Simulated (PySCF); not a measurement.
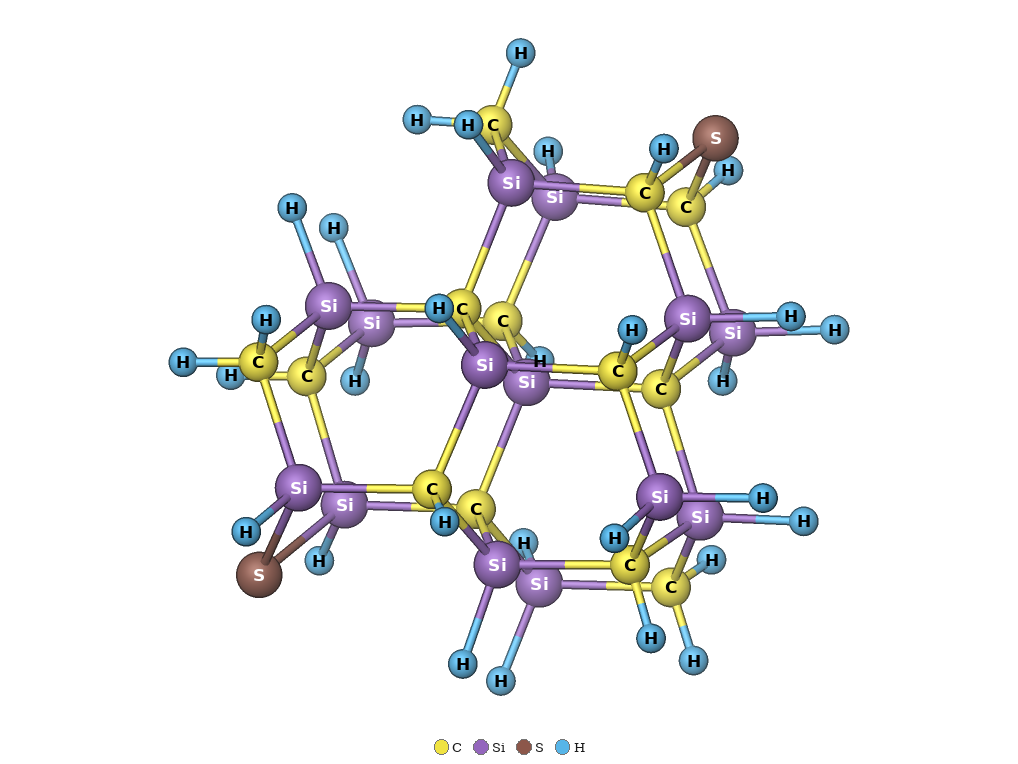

The computed structure is the end point of a GFN2-xTB optimisation. No frequency run is at hand to confirm it as a minimum. Method: PBE0/6-31G*, gas phase (PySCF 2.14.0). Excitations: vertical, Tamm–Dancoff approximation.

What does the calculation give?

The species is C₁₃H₃₀S₂Si₁₄ (`C1[SiH2][C@@]23[Si@H]4[C@@H]5[SiH2][C@H]6[Si@@H]7[C@H]8S[C@H]9[SiH2][C@]7([Si@H]15)[Si@@]21[C@H]2[SiH2][C@@H]5[Si@H]7C[Si@@H](S[Si@@H]53)[C@@H]4[Si@@H]6[C@]71[Si@@H]8C[Si@@H]92`).
- dipole moment: 0.95 D
- HOMO energy (Kohn–Sham orbital): −5.76 eV
- LUMO energy (Kohn–Sham orbital): −0.15 eV
- HOMO–LUMO gap: 5.61 eV
- mean static polarisability: 420.9 bohr³
- lowest vertical singlet excitation: 4.62 eV
- its oscillator strength: 0.003

The geometry is semi-empirical. Around Si such bond lengths and angles can be off by a tenth of an ångström or more and by several degrees, and values that hang on the shape move with them.

The PySCF run behind this (59 atoms in its input) took 3.9 min of wall time on 4 threads of Arm Neoverse V1, with a peak memory of 3.5 GiB. The host was shared, so the time is rough.
